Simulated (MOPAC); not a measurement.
# MNDO run of C5H12O (SMILES CCCOCC)

Aim: the vertical ionisation energy of C5H12O at MNDO, from 2 runs. 

The calculation is run with MOPAC 23.2.5.

8 further runs of the same task are left out: 1 that didn't finish, 7 set aside as unsound or not needed.

## (1) The structure to begin with

The species is C5H12O (18 atoms), meant as a singlet with charge 0. As SMILES, `CCCOCC`. The shape was relaxed beforehand at MNDO. This is one conformer, not always the lowest.

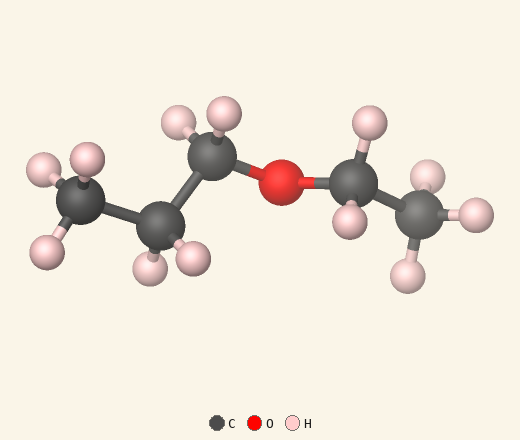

The structure, seen from a chosen angle (carbon dark grey, oxygen red, hydrogen pink).

## (2) The harmonic vibrations at MNDO

Contents of job.mop:

```
MNDO THERMO FORCE SINGLET AUX(PRECISION=6) T=10M THREADS=1
MNDO frequencies
CCCOCC
C     -1.755130 +1    -0.926715 +1     2.207204 +1
C     -0.567131 +1    -0.810987 +1     1.249476 +1
C     -0.907859 +1    -0.118269 +1    -0.097304 +1
O      0.168603 +1    -0.138245 +1    -0.996733 +1
C      1.005080 +1     0.977403 +1    -1.132667 +1
C      2.094288 +1     0.681025 +1    -2.180774 +1
H     -2.581095 +1    -1.524704 +1     1.771502 +1
H     -2.163632 +1     0.067234 +1     2.481563 +1
H     -1.441006 +1    -1.427681 +1     3.146053 +1
H      0.248389 +1    -0.253079 +1     1.764254 +1
H     -0.167961 +1    -1.831961 +1     1.051581 +1
H     -1.285497 +1     0.919534 +1     0.096568 +1
H     -1.745152 +1    -0.669149 +1    -0.602069 +1
H      1.494455 +1     1.248124 +1    -0.158820 +1
H      0.423598 +1     1.884814 +1    -1.450462 +1
H      1.661821 +1     0.460750 +1    -3.176960 +1
H      2.749177 +1     1.570685 +1    -2.284682 +1
H      2.731604 +1    -0.175870 +1    -1.884934 +1
```

Command:

```sh
mopac job.mop
```

job.out:

```text
MOPAC v23.2.5
MNDO CALCULATION RESULTS
[...]
           Empirical Formula: C5 H12 O  =    18 atoms
      MOLECULAR POINT GROUP   :   C1
[...]
 DIPOLE           X         Y         Z       TOTAL
 POINT-CHG.    -0.247     0.079     0.626     0.678
 HYBRID        -0.223    -0.001     0.485     0.534
 SUM           -0.469     0.078     1.112     1.209
          GRADIENT NORM =   0.01399
[...]
          ZERO POINT ENERGY     108.692 KCAL/MOL
[...]
 FREQUENCY            47.41         C  5 -- C  6         +22.4% (999.0%)      0.0%
[...]
 FREQUENCY            59.04         C  1 -- C  2         +13.9% (874.0%)      0.0%
[...]
 FREQUENCY          3275.36         C  6 -- H 16         +48.8% ( 71.8%)     97.4%
[...]
 FREQUENCY          3287.93         C  2 -- H 11         +48.5% ( 68.9%)     97.3%
[...]
 FREQUENCY          3342.58         C  1 -- H  7         +34.2% ( 56.6%)     96.4%
[...]
 FREQUENCY          3346.44         C  6 -- H 18         +36.0% ( 58.1%)     96.6%
[...]
   TEMP. (K)   PARTITION FUNCTION   H.O.F.    ENTHALPY  HEAT CAPACITY ENTROPY
                                   KCAL/MOL   CAL/MOLE    CAL/K/MOL  CAL/K/MOL
 298.00  VIB.     0.5444D+03                  3406.7848    20.6314    23.9510
         ROT.     0.1911D+06                   888.2803     2.9808    27.1461
         INT.     0.1040D+09                  4295.0651    23.6122    51.0970
         TRA.     0.8001D+27                  1480.4672     4.9680    39.3398
         TOT.                      -65.979    5775.5322    28.5802    90.4368
 200.00  VIB.     0.7514D+02                  1703.0696    14.5098    17.0988
         ROT.     0.1051D+06                   596.1613     2.9808    25.9574
[...]
           FORCE CONSTANT IN CARTESIAN COORDINATES (Millidynes/A)
    ATOM   CHEMICAL       X               Y               Z
   NUMBER   SYMBOL  FORCE CONSTANT  FORCE CONSTANT  FORCE CONSTANT
      1       C        9.041689        9.081696        9.049641
      2       C        9.278905        8.763121        9.057932
      3       C       10.783974        8.533143        9.348670
      4       O       12.009319        1.443426        7.644446
      5       C        9.965922        8.638878       10.227124
      6       C        8.874290        9.087075        9.204641
      7       H        1.541737        1.813001        4.187974
      8       H        1.539138        1.825506        4.171178
      9       H        1.438308        5.392725        0.702470
     10       H        1.387584        2.123295        4.023636
[...]
 * JOB ENDED NORMALLY *
[...]
```

Wall time 0.48 s (1 thread of Arm Neoverse N1, shared host).

## (3) The doublet cation: a single-point energy at MNDO

Contents of run.mop:

```
MNDO DOUBLET CHARGE=1 DISP 1SCF AUX(PRECISION=9) THREADS=1


C     -1.755130 +1    -0.926715 +1     2.207204 +1
C     -0.567131 +1    -0.810987 +1     1.249476 +1
C     -0.907859 +1    -0.118269 +1    -0.097304 +1
O      0.168603 +1    -0.138245 +1    -0.996733 +1
C      1.005080 +1     0.977403 +1    -1.132667 +1
C      2.094288 +1     0.681025 +1    -2.180774 +1
H     -2.581095 +1    -1.524704 +1     1.771502 +1
H     -2.163632 +1     0.067234 +1     2.481563 +1
H     -1.441006 +1    -1.427681 +1     3.146053 +1
H      0.248389 +1    -0.253079 +1     1.764254 +1
H     -0.167961 +1    -1.831961 +1     1.051581 +1
H     -1.285497 +1     0.919534 +1     0.096568 +1
H     -1.745152 +1    -0.669149 +1    -0.602069 +1
H      1.494455 +1     1.248124 +1    -0.158820 +1
H      0.423598 +1     1.884814 +1    -1.450462 +1
H      1.661821 +1     0.460750 +1    -3.176960 +1
H      2.749177 +1     1.570685 +1    -2.284682 +1
H      2.731604 +1    -0.175870 +1    -1.884934 +1
```

Command:

```sh
mopac run.mop
```

run.out, shortened:

```text
MOPAC v23.2.5
MNDO CALCULATION RESULTS
[...]
           Empirical Formula: C5 H12 O  =    18 atoms
      MOLECULAR POINT GROUP   :   C1
[...]
     SCF FIELD WAS ACHIEVED
[...]
                              SUM =        165.11026 KCAL/MOL = FINAL HEAT OF FORMATION
          TOTAL ENERGY            =      -1122.83445 EV
          ELECTRONIC ENERGY       =      -4568.30014 EV
          CORE-CORE REPULSION     =       3445.46569 EV
          COSMO AREA              =        149.40 SQUARE ANGSTROMS
          COSMO VOLUME            =        135.35 CUBIC ANGSTROMS
          IONIZATION POTENTIAL    =         16.988379 EV
          ALPHA SOMO LUMO (EV)    =        -17.000 -4.118
          BETA  SOMO LUMO (EV)    =        -16.988 -9.160
          NO. OF ALPHA ELECTRONS  =         19
          NO. OF BETA  ELECTRONS  =         18
          MOLECULAR WEIGHT        =         88.1492         POINT GROUP:  C1
[...]
                             CARTESIAN COORDINATES
   1    C       -1.755130000    -0.926715000     2.207204000
[...]
              NET ATOMIC CHARGES AND DIPOLE CONTRIBUTIONS
  ATOM NO.   TYPE          CHARGE      No. of ELECS.   s-Pop       p-Pop
    1          C           0.012746        3.9873     1.22199     2.76527
    2          C          -0.007007        4.0070     1.23072     2.77628
    3          C           0.051617        3.9484     1.25589     2.69249
    4          O           0.116046        5.8840     1.82298     4.06097
    5          C           0.038762        3.9612     1.25367     2.70757
    6          C          -0.003253        4.0033     1.22663     2.77663
    7          H           0.025506        0.9745     0.97449
    8          H           0.020678        0.9793     0.97932
    9          H           0.049395        0.9506     0.95060
   10          H           0.041306        0.9587     0.95869
   11          H           0.056568        0.9434     0.94343
   12          H           0.080070        0.9199     0.91993
[...]
 DIPOLE           X         Y         Z       TOTAL
 POINT-CHG.     0.310     1.489    -1.021     1.832
 HYBRID        -0.115     0.428     0.031     0.444
 SUM            0.196     1.917    -0.989     2.166
[...]
                    (S**2)  =    0.756463
[...]
 * JOB ENDED NORMALLY *
[...]
```

Wall time 0.06 s (1 thread of Arm Neoverse N1, shared host).

## (4) Outcome

At MNDO:

| quantity | value |
| --- | --- |
| run 2, MNDO: heat of formation | -66.0 kcal/mol |
| run 2, MNDO: lowest harmonic wavenumber | 47 cm⁻¹ |
| run 2, MNDO: highest harmonic wavenumber | 3346 cm⁻¹ |
| run 2, MNDO: zero-point energy | 454.8 kJ/mol |
| doublet cation: total energy | -41.26340 Eh |
| doublet cation: HOMO energy (over α and β) | -16.99 eV |
| doublet cation: LUMO energy (over α and β) | -9.16 eV |
| doublet cation: heat of formation | 165.1 kcal/mol |
| doublet cation: ⟨S²⟩ | 0.756 |
| vertical ionisation energy (to the doublet cation) | 10.021 eV |

**Reading.** The vertical ionisation energy comes to 10.02 eV (231 kcal/mol). All 48 modes (run 2, MNDO) are real, so the shape is a minimum at this level.
